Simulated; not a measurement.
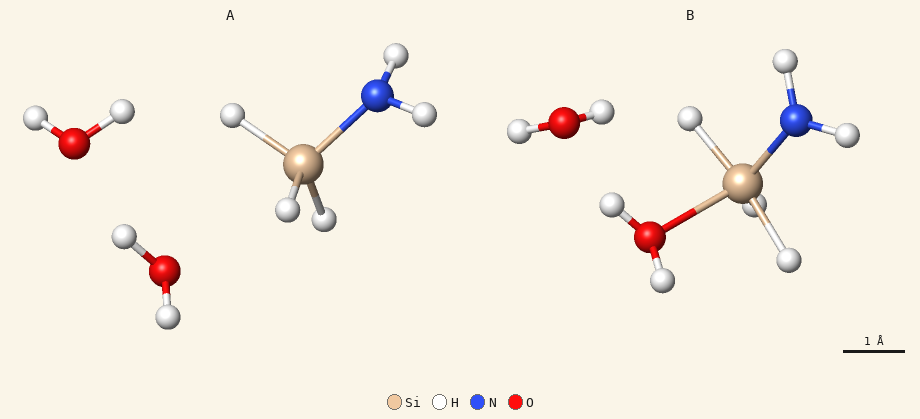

Two geometries of SiNH9O2 (started from a transition state, displaced along its imaginary mode), drawn at one scale. One is the start of a relaxation, the other its converged end. A ball-and-stick model, seen face on.

Level of theory: RKS PBE0-D4/def2-TZVP. Settings: force threshold 0.005 eV/Å; at most 200 steps.

> Which geometry has the lower energy?

Structure A is the relaxed one. An H atom moves most after the best rigid fit: 1.49 Å. Largest moves by element: H 1.49 Å, O 1.06 Å, N 0.84 Å, Si 0.58 Å. Among the contacts that change: O–Si 1.902 → 2.955 Å, H–O 0.764 → 0.964 Å, H–O 0.849 → 0.971 Å, H–Si 1.595 → 1.483 Å. Bonds break, among them: O–Si (1.90 → 2.96 Å). Bond angles that change, for instance: H–Si–H 169.9° → 111.7°, H–Si–H 91.1° → 108.6°, H–Si–N 90.1° → 105.6°. The energy falls by 80.1 kcal/mol in 33 accepted moves (37 points after the start). The largest force component goes from 20 to 0.002 eV/Å. The line search rejected the trial steps at points 4, 15, 17, 29 of the run, counted from 0.

Time and hardware: the PBE0-D4/def2-TZVP run behind this (13 atoms in its input) took 39 s of wall time on 8 threads of Arm Neoverse V2. Launch command: `dft run in.yaml --threads 8 --pin off --events-out ev --progress --plain --max-ram 19148MiB`. The host was shared, so the time is rough. The program was a development build.
